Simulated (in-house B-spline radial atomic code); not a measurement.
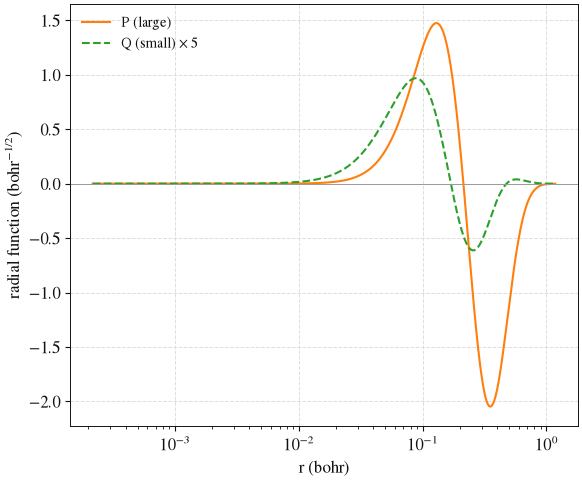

System: the uranium ion U⁹⁰⁺, configuration 1s1 5f1 (5f5/2: 1). The calculation used an in-house B-spline radial code at this level: Dirac-Hartree-Fock, average of configuration, Fermi nucleus, basis-set limit.

The plot shows the large and small radial components of one occupied spinor.

Which spinor (n, l, j) is it?

Answer. It is 5f5/2. The spinor has κ = 3: the large component has l = 3 and 1 radial node (r = 0.214 bohr), the small one has l = 2. The small component carries 0.45 % of the norm; ⟨r⟩ = 0.338 bohr and the eigenvalue is −4582 eV. The nodes of P give n − l − 1 and its extent picks the shell; Q has as many nodes as P for κ < 0 and one more for κ > 0.

Cost: the run behind this took 0.12 s (wall time) on one thread (processor not recorded).
